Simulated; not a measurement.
# V2N(OH)2 MXene monolayer in a perpendicular field

Aim: how the V2N(OH)2 MXene monolayer screens a field along its normal, and what the field does to its bands. A positive field points along +c.

Program: an electronic-structure code. Level of theory: plane-wave DFT, LDA, built-in PAW. Results are calculated unless marked as measured.

## 1. Starting point

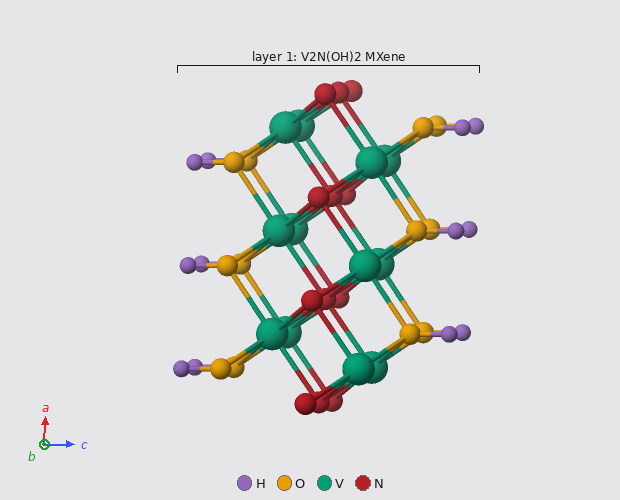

Start, viewed from the side, with the c axis across the page; hydrogen purple, oxygen orange, vanadium teal, nitrogen red. 3×2×1 cells are drawn. Some periodic images of atoms are drawn too.

The cell holds 7 atoms: 2 H, 2 O, 2 V and 1 N. Its edges and angles: a = 2.941 Å, b = 2.941 Å, c = 44.032 Å, α = 90.0°, β = 90.0°, γ = 120.0°. Vacuum lies along c.

As a file:

```cif
data_structure
_symmetry_space_group_name_H-M 'P 1'
_symmetry_Int_Tables_number 1
_cell_length_a 2.9407
_cell_length_b 2.9407
_cell_length_c 44.0317
_cell_angle_alpha 90.000
_cell_angle_beta 90.000
_cell_angle_gamma 120.000
_cell_volume 329.75
loop_
_atom_site_label
_atom_site_type_symbol
_atom_site_fract_x
_atom_site_fract_y
_atom_site_fract_z
_atom_site_occupancy
H1 H 0.33333 0.66667 0.42583 1
O2 O 0.33333 0.66667 0.44809 1
V3 V 0.66667 0.33333 0.47365 1
N4 N 0.00000 0.00000 0.50000 1
V5 V 0.33333 0.66667 0.52635 1
O6 O 0.66667 0.33333 0.55191 1
H7 H 0.66667 0.33333 0.57417 1
```

## 2. Relaxing the slab

The starting cell is a guess, so the in-plane lattice and the atoms are relaxed first, with the slab cut off from its images along the normal.

Input file input.yaml:

```yaml
crystal:
  lattice:
    - [2.940652, 0.0, 0.0]
    - [-1.470326, 2.5466793357, 0.0]
    - [0.0, 0.0, 44.0317308659]
  atoms:
    - { symbol: H, position: [0.3333333333, 0.6666666667, 0.4258292743] }
    - { symbol: O, position: [0.3333333333, 0.6666666667, 0.448085951] }
    - { symbol: V, position: [0.6666666667, 0.3333333333, 0.4736484823], spin: 2.0 }
    - { symbol: "N", position: [0.0, 0.0, 0.5] }
    - { symbol: V, position: [0.3333333333, 0.6666666667, 0.5263515177], spin: 2.0 }
    - { symbol: O, position: [0.6666666667, 0.3333333333, 0.551914049] }
    - { symbol: H, position: [0.6666666667, 0.3333333333, 0.5741707257] }
  periodic: [true, true, false]
magnetization:
  spin_polarized: true
kpoints:
  mp_grid: { grid: [12, 12, 1] }
hamiltonian:
  xc: lda
scf:
  occupations: { method: fermi_dirac, width: 0.05 }
  convergence: { dr2_threshold: 1.0e-09 }
relax:
  f_tol: 0.004
  max_steps: 90
  cell: {}
output:
  write_potential: true
  write_density: true
  volumetric_format: npy
```

On the command line:

```console
$ dft run input.yaml --threads 4 --pin off --max-ram 6144MiB --backend cpu --events-out ev --progress --plain --runs-dir out
```

Numbers of over 12 decimals in the logs are rounded to 6 here.

What it wrote:

```text
Warning: relax.cell: scf.convergence.dr2_threshold = 1e-9 eV is looser than the 2.56130553055e-10 eV advised for a relaxation that steers and ends on the stress (1e-10 eV for each atom of the cell: 7, times the square of relax.cell.stress_2d_tol = 0.05 N/m over 16.5 Å (the atoms' height at the walk's start and 5 Å past either face), 3.024e-2 GPa, over a crystal's default 0.05). What an SCF threshold leaves in a stress goes as its square root, and in the free energy as the threshold itself, and one threshold admits the most on a small cell: [figures from the program's tests cut] Set scf.convergence.dr2_threshold to 2.56130553055e-10 eV or tighter. [rest of the remark cut]
Engine: dft, aarch64-unknown-linux-gnu
Pseudopotentials: kind: paw
Pseudopotential: H, paw, valence charge 1, recommended cutoff 420 eV (normal), H.paw
Pseudopotential: O, paw, valence charge 6, recommended cutoff 420 eV (normal), O.paw
Pseudopotential: V, paw, valence charge 13, recommended cutoff 420 eV (normal), V.paw
Pseudopotential: N, paw, valence charge 5, recommended cutoff 420 eV (normal), N.paw
Functional definition: SPW92
  exchange = slater_x
  correlation = pw_c
Crystal: 7 atoms, lattice volume = 329.749 Å³
Basis set: ecut = 420 eV, 6363 PW (Γ)
Bands: 32, of which v1, the nominal top of the filled ones, is band 23 counted from 1 (22 counted from 0)
Symmetry: 12 space group operations
Space group: P-3m1 (ITA 164), of the structure as read, at distance tolerance 6.9e-5 Å
Magnetic group: BNS 164.85 (UNI 1315), of the structure as read, at distance tolerance 6.9e-5 Å
k-points: 19 of 144
Non-local potential: H, projectors of the file, l = 0: 2, l = 1: 1
Non-local potential: O, projectors of the file, l = 0: 2, l = 1: 2, l = 2: 1
Non-local potential: V, projectors of the file, l = 0: 3, l = 1: 2, l = 2: 3, l = 3: 1
Non-local potential: N, projectors of the file, l = 0: 2, l = 1: 2, l = 2: 1
PAW form: soft (Blöchl's): semilocal exchange-correlation on the pseudo side does not see the compensation charge
PAW frozen core: O, regenerated for the run's functional, and the local potential with it (the file was generated under x = pbe(κ = 0.804, μ = 0.219515), c = pbe(β = 0.066725))
PAW frozen core: V, regenerated for the run's functional, and the local potential with it (the file was generated under x = pbe(κ = 0.804, μ = 0.219515), c = pbe(β = 0.066725))
PAW frozen core: N, regenerated for the run's functional, and the local potential with it (the file was generated under x = pbe(κ = 0.804, μ = 0.219515), c = pbe(β = 0.066725))
PAW one-centre angular grid: H, 110 points (default); XC on 64 Gauss nodes
PAW one-centre angular grid: O, 110 points (default); XC on 64 Gauss nodes
PAW one-centre angular grid: V, 590 points (default); XC on 64 Gauss nodes
PAW one-centre angular grid: N, 110 points (default); XC on 64 Gauss nodes
Initial density: superposition of atomic densities (neutral atoms: chi_scale 0, normalization atom)
Starting moments: Σ|m| = 4 μB on 2 of 7 sites
Initial wavefunctions: pseudopotential atomic-orbital guess
Functional: x = slater, c = lda
SCF iter   1: F=—  HF=-7246.064259 eV  |F-HF|=—  |Δ(HF+E_count)|=         —  Δρ=4.19e-2 (↑4.19e-2 ↓3.36e-2)  dr2=2.48e1  dr2_m=4.87e-1  M=2.867 μB ∫|m|=2.919 μB  β_m=0.30  ethr=3.10e-3  ⟨swp⟩=22.4  Hψ=10616  notcnv=0
Mixer restart at iter 1: flushing history
preconditioner: auto → LDOS  [metal: Δε(μ)=0.038 eV  Ē_g=13.189 eV  σ=0.050 eV  W_gap=0.19  n_scr=26 (ndim 8)  ℏωp=11.0 eV  f_vac=0.791  D(μ)=3.39/eV (n_scr^D=18)]
spin=Collinear: LDOS preconditioning applied to the charge; magnetization (m = ρ↑ − ρ↓) channel mixes plain (no charge-response kernel on spin).
SCF iter   2: F=—  HF=-7241.135659 eV  |F-HF|=—  |Δ(HF+E_count)|=    4.93e0  Δρ=2.59e-2 (↑2.59e-2 ↓1.74e-2)  dr2=6.86e0  dr2_m=3.01e-1  M=2.716 μB ∫|m|=2.766 μB  β_m=0.42  ethr=3.10e-3  ⟨swp⟩=4.2  Hψ=2849  notcnv=0  defer=62
SCF iter   3: F=—  HF=-7240.371026 eV  |F-HF|=—  |Δ(HF+E_count)|=   7.65e-1  Δρ=1.87e-2 (↑1.87e-2 ↓6.15e-3)  dr2=1.05e1  dr2_m=2.03e-1  M=2.218 μB ∫|m|=2.387 μB  β_m=0.63  ethr=3.10e-3  ⟨swp⟩=6.8  Hψ=3507  notcnv=0  defer=63
SCF iter   4: F=—  HF=-7239.868569 eV  |F-HF|=—  |Δ(HF+E_count)|=   5.02e-1  Δρ=1.01e-2 (↑1.01e-2 ↓3.81e-3)  dr2=2.75e0  dr2_m=8.82e-2  M=2.100 μB ∫|m|=2.266 μB  β_m=0.77  ethr=3.10e-3  ⟨swp⟩=4.1  Hψ=2357  notcnv=0  defer=53
SCF iter   5: F=—  HF=-7239.819888 eV  |F-HF|=—  |Δ(HF+E_count)|=   4.87e-2  Δρ=5.66e-3 (↑5.66e-3 ↓1.75e-3)  dr2=5.24e-1  dr2_m=3.72e-2  M=1.908 μB ∫|m|=2.048 μB  β_m=0.88  ethr=3.10e-3  ⟨swp⟩=3.4  Hψ=2151  notcnv=0  defer=56
SCF iter   6: F=—  HF=-7239.843013 eV  |F-HF|=—  |Δ(HF+E_count)|=   2.31e-2  Δρ=1.40e-3 (↑1.11e-3 ↓1.40e-3)  dr2=3.86e-3  dr2_m=4.49e-3  M=1.719 μB ∫|m|=1.795 μB  β_m=0.94  ethr=1.16e-3  ⟨swp⟩=4.5  Hψ=2302  notcnv=0  defer=51
SCF iter   7: F=—  HF=-7239.854082 eV  |F-HF|=—  |Δ(HF+E_count)|=         —  Δρ=1.04e-3 (↑6.68e-4 ↓1.04e-3)  dr2=6.07e-3  dr2_m=2.10e-3  M=1.553 μB ∫|m|=1.583 μB  β_m=0.94  ethr=8.57e-6  ⟨swp⟩=4.9  Hψ=3524  notcnv=0  defer=45
SCF iter   8: F=—  HF=-7239.855040 eV  |F-HF|=—  |Δ(HF+E_count)|=   9.59e-4  Δρ=1.07e-3 (↑1.07e-3 ↓5.31e-4)  dr2=1.82e-2  dr2_m=1.80e-3  M=1.528 μB ∫|m|=1.545 μB  β_m=0.97  ethr=8.57e-6  ⟨swp⟩=3.2  Hψ=1920  notcnv=0  defer=45
SCF iter   9: F=—  HF=-7239.853890 eV  |F-HF|=—  |Δ(HF+E_count)|=   1.15e-3  Δρ=2.27e-4 (↑1.13e-4 ↓2.27e-4)  dr2=1.98e-3  dr2_m=5.62e-5  M=1.528 μB ∫|m|=1.550 μB  β_m=0.98  ethr=8.57e-6  ⟨swp⟩=2.6  Hψ=1757  notcnv=0  defer=47
SCF iter  10: F=—  HF=-7239.853830 eV  |F-HF|=—  |Δ(HF+E_count)|=   6.03e-5  Δρ=7.42e-5 (↑4.55e-5 ↓7.42e-5)  dr2=5.19e-4  dr2_m=2.18e-6  M=1.519 μB ∫|m|=1.540 μB  β_m=0.99  ethr=4.41e-6  ⟨swp⟩=1.6  Hψ=1410  notcnv=0  defer=43
SCF iter  11: F=—  HF=-7239.853814 eV  |F-HF|=—  |Δ(HF+E_count)|=   1.64e-5  Δρ=3.64e-5 (↑3.64e-5 ↓3.21e-5)  dr2=5.64e-6  dr2_m=2.73e-6  M=1.511 μB ∫|m|=1.532 μB  β_m=1.00  ethr=1.15e-6  ⟨swp⟩=2.0  Hψ=1534  notcnv=0  defer=43
SCF iter  12: F=—  HF=-7239.853816 eV  |F-HF|=—  |Δ(HF+E_count)|=   2.82e-6  Δρ=2.00e-5 (↑2.00e-5 ↓1.92e-5)  dr2=2.39e-6  dr2_m=9.86e-7  M=1.509 μB ∫|m|=1.529 μB  β_m=1.00  ethr=1.25e-8  ⟨swp⟩=3.6  Hψ=2603  notcnv=0  defer=43
SCF iter  13: F=—  HF=-7239.853816 eV  |F-HF|=—  |Δ(HF+E_count)|=   4.29e-7  Δρ=8.17e-6 (↑7.29e-6 ↓8.17e-6)  dr2=1.23e-6  dr2_m=5.21e-8  M=1.509 μB ∫|m|=1.529 μB  β_m=0.85  ethr=5.31e-9  ⟨swp⟩=2.9  Hψ=2130  notcnv=0  defer=43
[...]
relax step   9: F+E_penalty+E_count = -7240.52200669 eV  Δ(F+E_penalty+E_count) = +7.338e-6 eV  max|allowed force component| = 9.412e-4 eV/Å  Δτ_max = 0.0001 Å  P = +0.002 N/m  Ω = 335.378 Å³  energy of the carried Pulay correction = -5.895e-3 eV  fix = [c, alpha, beta]  reactions: c +0.000 N/m  (6 SCF iters, accepted)
relax step  10: F+E_penalty+E_count = -7240.52872395 eV  Δ(F+E_penalty+E_count) = -6.717e-3 eV  max|allowed force component| = 1.677e-3 eV/Å  Δτ_max = 0.0000 Å  P = +0.167 N/m  Ω = 335.378 Å³  fix = [c, alpha, beta]  reactions: c +0.000 N/m  stress off target by 1.67e-1 N/m on what of the cell is left free  SCF on the basis re-selected at this cell (its energy is not comparable with the rows above)  (10 SCF iters)
relax step  11: F+E_penalty+E_count = -7240.52838586 eV  Δ(F+E_penalty+E_count) = +3.381e-4 eV  max|allowed force component| = 2.970e-3 eV/Å  Δτ_max = 0.0010 Å  P = +0.005 N/m  Ω = 335.745 Å³  energy of the carried Pulay correction = -3.839e-4 eV  fix = [c, alpha, beta]  reactions: c +0.000 N/m  (9 SCF iters, accepted)
iter 1 solved again at ethr=3.65e-7 eV; its pass at ethr=3.10e-3 eV (dr2=1.64e-4 eV) is discarded
SCF iter   1: F=—  HF=-7240.528766 eV  |F-HF|=—  |Δ(HF+E_count)|=         —  Δρ=7.13e-6 (↑7.13e-6 ↓7.12e-6)  dr2=4.90e-8  dr2_m=6.52e-12  M=-0.000 μB ∫|m|=0.000 μB  β_m=0.65  ethr=3.65e-7  ⟨swp⟩=6.1  Hψ=13304  notcnv=0
eigensolver tolerance schedule: the retry pair's looser diagonalisation over-reported the residual by 3347.97 of it (diagonalisation noise at 0.65 of the residual, at the tolerance the schedule requests for it); recorded, not acted on — ethr = c·dr2/N_el stays at c = 1.0e-1
preconditioner: auto → LDOS  [metal: Δε(μ)=0.035 eV  Ē_g=10.855 eV  σ=0.050 eV  W_gap=0.17  n_scr=24 (ndim 8)  ℏωp=10.9 eV  f_vac=0.803  D(μ)=3.70/eV (n_scr^D=18)]
spin=Collinear: LDOS preconditioning applied to the charge; magnetization (m = ρ↑ − ρ↓) channel mixes plain (no charge-response kernel on spin).
SCF iter   2: F=—  HF=-7240.528866 eV  |F-HF|=—  |Δ(HF+E_count)|=   1.00e-4  Δρ=2.59e-6 (↑2.59e-6 ↓2.59e-6)  dr2=1.15e-8  dr2_m=6.78e-12  M=-0.000 μB ∫|m|=0.000 μB  β_m=0.51  ethr=1.09e-10  ⟨swp⟩=5.6  Hψ=3850  notcnv=0
SCF iter   3: F=—  HF=-7240.528891 eV  |F-HF|=—  |Δ(HF+E_count)|=   2.47e-5  Δρ=1.29e-6 (↑1.29e-6 ↓1.29e-6)  dr2=2.24e-9  dr2_m=6.87e-12  M=-0.000 μB ∫|m|=0.000 μB  β_m=0.62  ethr=2.55e-11  ⟨swp⟩=4.2  Hψ=2560  notcnv=0
SCF iter   4: F=—  HF=-7240.528907 eV  |F-HF|=—  |Δ(HF+E_count)|=   1.63e-5  Δρ=2.56e-7 (↑2.45e-7 ↓2.56e-7)  dr2=2.74e-10  dr2_m=6.44e-12  M=-0.000 μB ∫|m|=0.000 μB  β_m=0.69  ethr=4.99e-12  ⟨swp⟩=2.7  Hψ=1624  notcnv=0
SCF iter   5: F=-7240.528909 eV  HF=-7240.528909 eV  |F-HF|=4.70e-8  |Δ(HF+E_count)|=   1.43e-6  Δρ=7.53e-8 (↑5.33e-8 ↓7.53e-8)  dr2=9.51e-11  dr2_m=5.30e-12  M=-0.000 μB ∫|m|=0.000 μB  ethr=1.00e-12  ⟨swp⟩=13.3  Hψ=8820  notcnv=0
the starting moments were not kept: the SCF closed with an absolute magnetisation of 3.1e-4 μB, where they sum to 4 μB in size (2 sites). That is at most 0.1 of that sum.
SCF 12 converged in 5 iterations: F = -7240.528909 eV  dr2 = 9.51e-11
relax step  12: F+E_penalty+E_count = -7240.52890876 eV  Δ(F+E_penalty+E_count) = -5.229e-4 eV  max|allowed force component| = 2.890e-3 eV/Å  Δτ_max = 0.0000 Å  P = +0.011 N/m  Ω = 335.745 Å³  fix = [c, alpha, beta]  reactions: c +0.000 N/m  stress off target by 1.08e-2 N/m on what of the cell is left free  SCF on the basis re-selected at this cell (its energy is not comparable with the rows above)  (5 SCF iters)
basis re-selected at this cell: Δ(F+E_penalty+E_count) = -5.229e-4 eV, ΔP = +0.005 N/m vs the last step (what re-selecting the basis moved, of the pressure what is left beyond the Pulay correction that the steps carried, after the strain that the cell walked since its last selection, with what the two solves' SCF thresholds leave and, on support functions, any second-order correction that the steps lacked; it is no m [...]
WARN: The output density's exchange-correlation potential varies sharply where the density is thin. Do not read a vacuum level from v_tot or v_xc, or from such a field of the output density. On a cell that repeats whose density bears no net charge and no dipole along the vacuum's axis use v_es (v_loc + v_h of the components); under efield.dipole_correction with no amplitude use v_es + v_field, which holds any externa [...]
SCF converged after 5 iterations
Magnetization: -0.0003 μB (22.4998 up, 22.5002 down)
Absolute magnetization: 0.0003 μB (∫|ρ↑−ρ↓|, with the PAW one-centre terms)
Spin contamination: 0.0000 ħ² per cell (⟨S²⟩ above its minimum at these occupations)
Per-site moments (μB) at R_I (Å): [(-1.4569119962144601e-6, 0.403951), (-5.50619610695197e-6, 0.403951), (-2.4592263876633646e-5, 0.808862), (-1.0326970096650514e-6, 0.808862), (-2.4592263876661903e-5, 0.808862), (-5.506196106971489e-6, 0.403951), (-1.4569119962157421e-6, 0.403951)]
Free energy (F): -7240.528909 eV
Harris-Foulkes:  -7240.528909 eV  (|F-HF|=4.70e-8)
Internal energy: -7240.498883 eV  (E = F + TS)
E sigma→0 (E₀):  -7240.513896 eV
Entropy (-TS):   -0.030026 eV (-4.289 meV/atom)
Fermi energy:    -2.645662 eV
--- Per-component energies (eV) ---
  E_band       = -1099.952231
  E_kinetic    = 1188.749562
  E_local      = -224942.718888  (includes V_loc(G=0)·N_el)
  E_nonlocal   = 68.941949
  E_hartree    = 111848.273712
  E_xc         = -481.846591
  E_vxc        = -616.730466  (∫ρ·V_xc dr)
  E_paw        = -2538.754324  (= ΣΔE_a)
  E_vpaw       = -494.749871  (= ΣTr[D̂ρ^β])
  E_aug_tail   = 0.003272  (compensation charges beyond the density's cutoff)
  E_ewald      = 107615.886237
  E_core_change = 0.966187  (= ΣΔE_core)
  E_smearing   = -0.030026  (= −TS)
  E_closure    = -0.000000  (closes the sum)
  Σ components = -7240.528909   (vs F -7240.528909, Δ=0.00e0)
--- Forces (eV/Å), atoms counted from 1 ---
  atom   1  H      0.00000000    -0.00000000    -0.00070659
  atom   2  O      0.00000000    -0.00000000     0.00288995
  atom   3  V     -0.00000000     0.00000000    -0.00184282
  atom   4  N      0.00000000     0.00000000     0.00000000
  atom   5  V      0.00000000    -0.00000000     0.00184282
  atom   6  O     -0.00000000     0.00000000    -0.00288995
  atom   7  H      0.00000000     0.00000000     0.00070659
  max |Σ_I F_I| component: 3.67e-17 eV/Å
--- 2D stress c σ (N/m, compression-positive) ---
        0.010801       0.000000       0.000000
        0.000000       0.010801      -0.000000
        0.000000      -0.000000       0.000000
  P = ½ c Tr σ = 0.0108 N/m
--- Band table (eV; the first three rows and the last of 38) ---
  k-point 0 ↑: bands = [... 19 lower, -6.8579, -4.4319, -4.4319, -3.1533, -2.8023, -2.7105, -1.9468, -1.8322, ... 5 higher]
  k-point 1 ↑: bands = [... 19 lower, -7.0158, -4.4737, -4.2638, -3.1547, -2.7041, -2.6185, -1.9536, -1.8392, ... 5 higher]
  k-point 2 ↑: bands = [... 19 lower, -7.3435, -4.7214, -3.8796, -3.1066, -2.6325, -2.1514, -1.8290, -1.6954, ... 5 higher]
  k-point 18 ↓: bands = [... 19 lower, -8.2556, -3.6354, -3.6354, -3.3212, -1.7360, -1.7360, -0.9300, 0.0064, ... 5 higher]
  the weakly bound empty levels are not read free of the cell's end (no_gap_told)
--- Relaxed structure (10 steps of the walk, 10 accepted, 2 SCFs on fresh bases) ---
  F+E_penalty+E_count = -7240.52890876 eV   max|allowed force component| = 2.890e-3 eV/Å   (the final SCF, on the basis selected at the relaxed cell)
  cell:  # Å, volume = 335.7447 Å³
    - [2.967266, 0, 0]
    - [-1.483633, 2.569727, 0]
    - [0, 0, 44.0317308659]
  atoms:
    - { symbol: H, position: [0.333333, 0.666667, 0.428864] }
    - { symbol: O, position: [0.333333, 0.666667, 0.451104] }
    - { symbol: V, position: [0.666667, 0.333333, 0.478333] }
    - { symbol: N, position: [0, 0, 0.5] }
    - { symbol: V, position: [0.333333, 0.666667, 0.521667] }
    - { symbol: O, position: [0.666667, 0.333333, 0.548896] }
    - { symbol: H, position: [0.666667, 0.333333, 0.571136] }
```

Run time: 2.1 min. Hardware: 4 threads of Arm Neoverse V1, shared host; peak memory 0.86 GiB; 8.1 min of CPU time.

Relaxation path:

| step | energy less that of the first step (eV) | largest force component (eV/Å) | volume (Å³) |
| --- | --- | --- | --- |
| 1 | 0.0000 | 2.4031 | 329.75 |
| 2 | -0.3049 | 1.7835 | 322.03 |
| 3 | -0.3947 | 2.8326 | 318.46 |
| 4 | -0.5808 | 1.1846 | 324.95 |
| 5 | -0.6412 | 0.8162 | 329.71 |
| 6 | -0.6684 | 0.0956 | 334.67 |
| 7 | -0.6684 | 0.0160 | 335.13 |
| 8 | -0.6682 | 0.0062 | 335.37 |
| 9 | -0.6682 | 0.0009 | 335.38 |
| 10* | -0.6749 | 0.0017 | 335.38 |
| 11 | -0.6746 | 0.0030 | 335.74 |
| 12* | -0.6751 | 0.0029 | 335.74 |

Relaxation steps marked * repeat the geometry before them on a plane-wave basis chosen anew for their cell, so energy and pressure can jump there.

The run keeps the 12 symmetry operations that it works with, so distortions that break them were not tested.

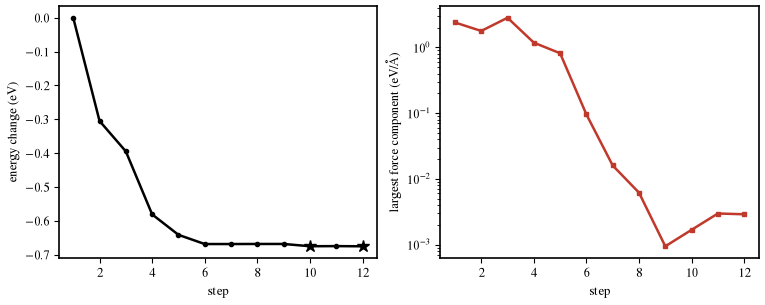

Energy and largest force along the relaxation. Stars mark steps on a basis chosen anew.

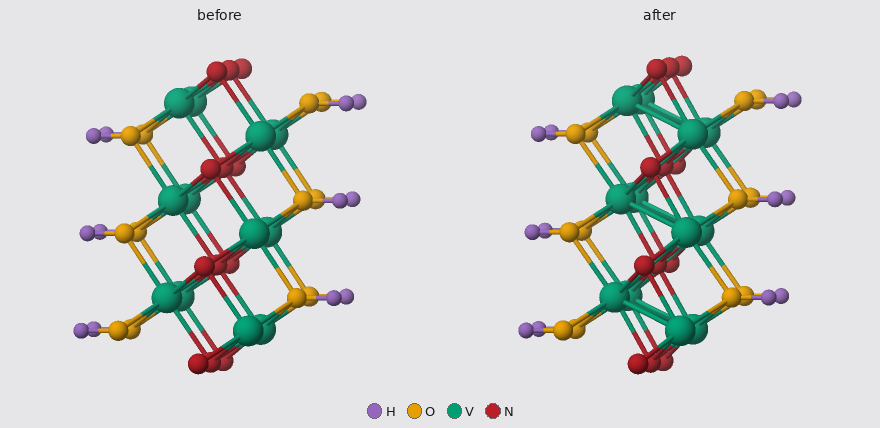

The structure before and after the relaxation, drawn at the same scale.

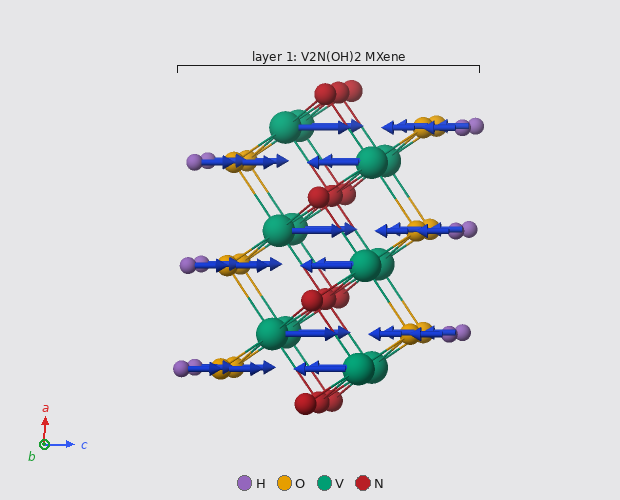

Displacements in the relaxation, exaggerated, measured against the changing cell; the longest in the cell stands for 0.21 Å. 3×2×1 cells are drawn. Some periodic images of atoms are drawn too.

| cell as run | before | after | change |
| --- | --- | --- | --- |
| a (Å) | 2.941 | 2.967 | +0.9 % |
| b (Å) | 2.941 | 2.967 | +0.9 % |

The atoms that moved most (Å, along periodic axes as changes of fractional coordinates times the final cell, across vacuum about the mean position):

| atom | dx | dy | dz | length |
| --- | --- | --- | --- | --- |
| V5 | 0.000 | 0.000 | -0.206 | 0.206 |
| V3 | 0.000 | 0.000 | 0.206 | 0.206 |
| H1 | 0.000 | 0.000 | 0.134 | 0.134 |
| H7 | 0.000 | 0.000 | -0.134 | 0.134 |
| O2 | 0.000 | 0.000 | 0.133 | 0.133 |
| O6 | 0.000 | 0.000 | -0.133 | 0.133 |

The relaxed structure:

```cif
data_structure
_symmetry_space_group_name_H-M 'P 1'
_symmetry_Int_Tables_number 1
_cell_length_a 2.9673
_cell_length_b 2.9673
_cell_length_c 44.0317
_cell_angle_alpha 90.000
_cell_angle_beta 90.000
_cell_angle_gamma 120.000
_cell_volume 335.74
loop_
_atom_site_label
_atom_site_type_symbol
_atom_site_fract_x
_atom_site_fract_y
_atom_site_fract_z
_atom_site_occupancy
H1 H 0.33333 0.66667 0.42886 1
O2 O 0.33333 0.66667 0.45110 1
V3 V 0.66667 0.33333 0.47833 1
N4 N 0.00000 0.00000 0.50000 1
V5 V 0.33333 0.66667 0.52167 1
O6 O 0.66667 0.33333 0.54890 1
H7 H 0.66667 0.33333 0.57114 1
```

This step gave:

```yaml
energy_at_zero_smearing: -7240.5139 eV
```

The lattice constant a goes from 2.941 to 2.967 Å.

(Continued in part 2 of 3.)

[Logs are printed without paths, hosts, clocks, repeated set-up lines and the standing remarks that a program may print on its own settings, such as how far it seeks lower states.]

[Hosts, paths, dates, database ids (printed as entryN), source tags and the programs' standing remarks are cut or masked in the printed files.]

[Maps of the electrostatic potential energy from the program leave out the sawtooth potential of an applied field or a dipole correction, so their vacuum need not be flat; planar profiles and work functions include it.]
